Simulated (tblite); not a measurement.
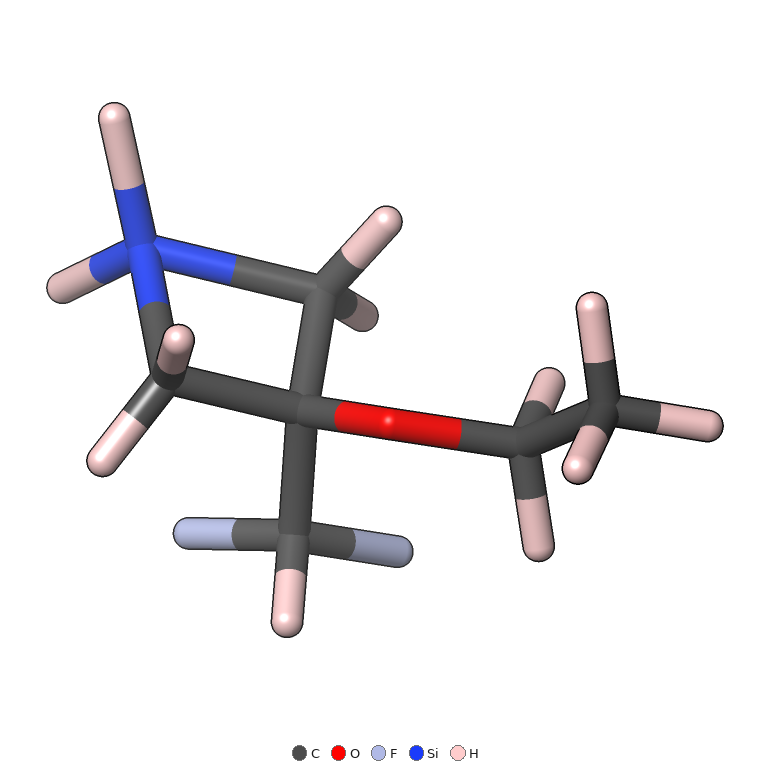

The computed structure is the end point of a GFN2-xTB optimisation. A GFN2-xTB frequency run at this geometry shows a minimum.

Give the structural formula.

SMILES: CCOC1(C(F)F)C[SiH2]C1

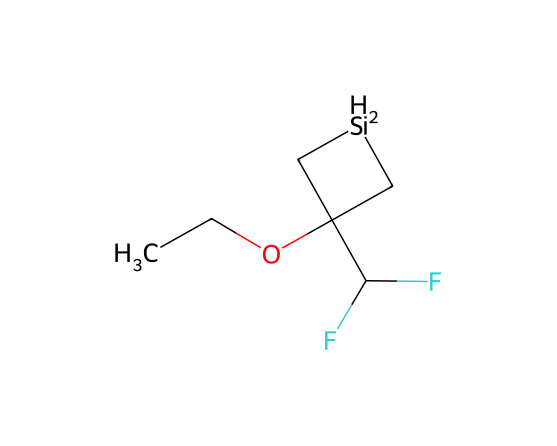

Run time: the GFN2-xTB harmonic vibrations run behind this (22 atoms in its input) needed 3.7 s on one thread of Intel Xeon at 2.5 GHz, with a peak memory of 0.18 GiB. The host was shared, so the time is rough.
